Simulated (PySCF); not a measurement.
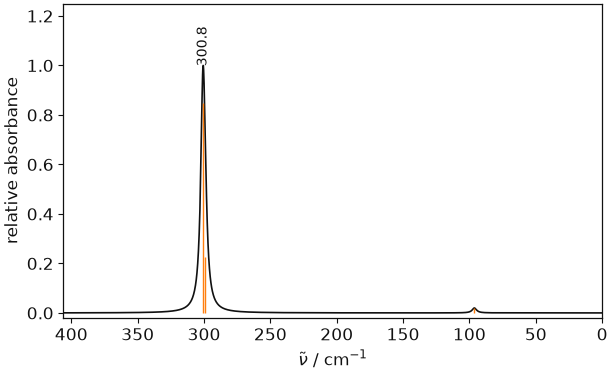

IR spectrum of SbBr₂⁺, singlet, at a minimum, with Sb as the central atom. Unscaled harmonic wavenumbers and double-harmonic intensities, PBE0/def2-TZVP (ECP) with PySCF, isolated molecule. Structures are the lowest points that the searches found. Degenerate modes count as one line, with their intensities summed. Lorentzian lines of 4 cm⁻¹ full width. Close modes add up in the curve.

Which point group goes with this spectrum?

The calculation gave C2v. Its 3 modes give 3 distinct wavenumbers, 3 with an intensity of 0.05 km/mol or more.
| cm⁻¹ | km/mol | symmetry |
| --- | --- | --- |
| 96.3 | 1.1 | a1 |
| 299.3 | 12.3 | a1 |
| 300.8 | 46.1 | b2 |

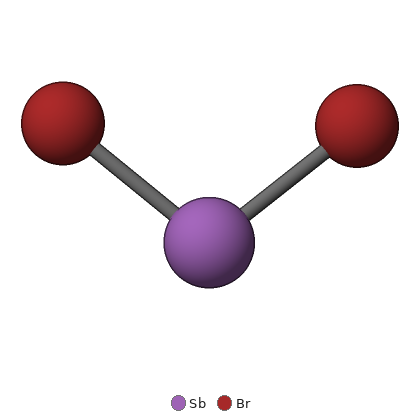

Run time: one of the runs behind this, made with PySCF (3 atoms in its input), took 39 s of wall time on 4 threads of Arm Neoverse V2. The host was shared with other jobs.
